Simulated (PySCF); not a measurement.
C₆H₂BrF₃O₂

```csv
atom,x (Å),y (Å),z (Å)
O,3.2077,-1.1960,0.0543
C,2.0831,-0.7931,0.0379
O,1.0448,-1.6851,0.2502
C,-0.2267,-1.3189,0.2472
C,-0.6247,-0.0412,0.0368
C,-2.0737,0.3536,0.0370
F,-2.4420,0.8923,-1.1341
F,-2.8863,-0.6833,0.2633
F,-2.3384,1.2719,0.9771
C,0.3648,0.9626,-0.1926
C,1.6657,0.5905,-0.1900
Br,3.0660,1.8004,-0.4763
H,-0.9067,-2.1406,0.4289
H,0.0657,1.9861,-0.3618
```

Geometry: GFN2-xTB.

Theory: PBE0/6-31G*, SCF density, gas phase, non-relativistic (PySCF 2.14.0).

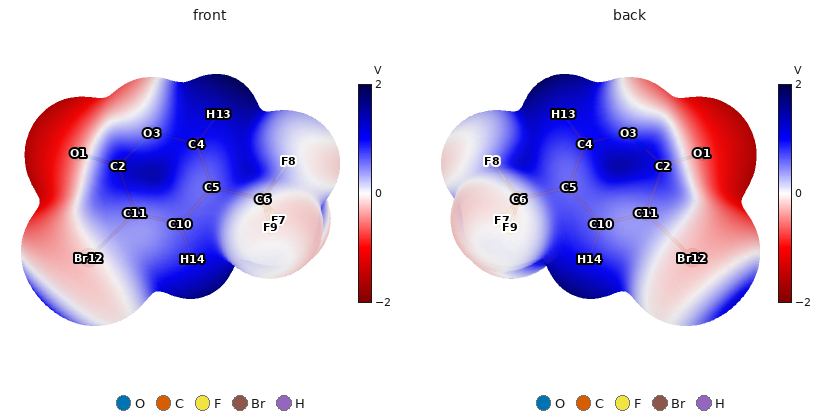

Figure 1. The molecular electrostatic potential painted on the density surface at 0.002 e/bohr³, seen across its widest extent and from behind; the colour scale runs from red (negative) to blue (positive).

Where is the surface potential most negative and most positive?

Answer. The most negative region (about −1.5 V) lies over O1, the most positive (about +1.9 V) over H13. Br12 shows a σ-hole: about +1.2 V at the tip opposite its bond, against about −0.3 V on its flanks. O1 is the likeliest acceptor of a hydrogen bond.

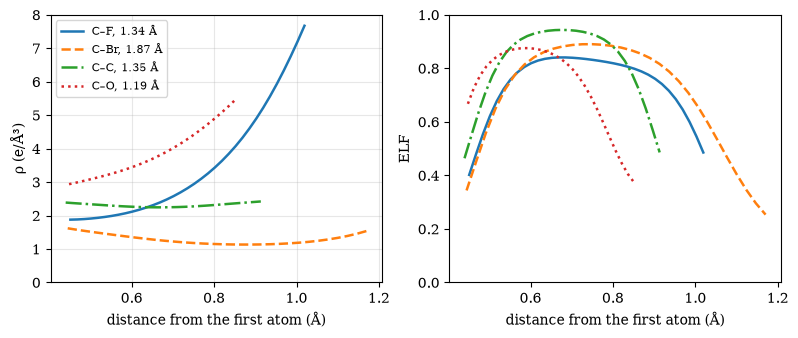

Figure 2. Electron density and electron localisation function along straight lines between neighbouring atoms. The curves leave out the atomic cores.

What can be read from the curves?

Answer. C–F (1.34 Å): ρ is about 2.4 e/Å³ halfway; the ELF peaks at about 0.85 between the atoms, as expected for a polar covalent bond.
C–Br (1.87 Å): ρ is about 1.1 e/Å³ halfway; the ELF peaks at about 0.90 between the atoms, as expected for localised, covalent bonding.
C–C (1.35 Å): ρ at the midpoint is about 2.2 e/Å³; the ELF peaks at about 0.95 between the atoms (localised, covalent bonding).
C–O (1.19 Å): ρ at the midpoint is about 3.4 e/Å³; the ELF peaks at about 0.90 between the atoms (a short, multiple covalent bond).

Run time: the PBE0/6-31G* NMR shielding run behind this (14 atoms in its input) needed 91 s of wall time on one thread of AMD EPYC, with a peak memory of 1 GiB. The host was shared with other jobs.
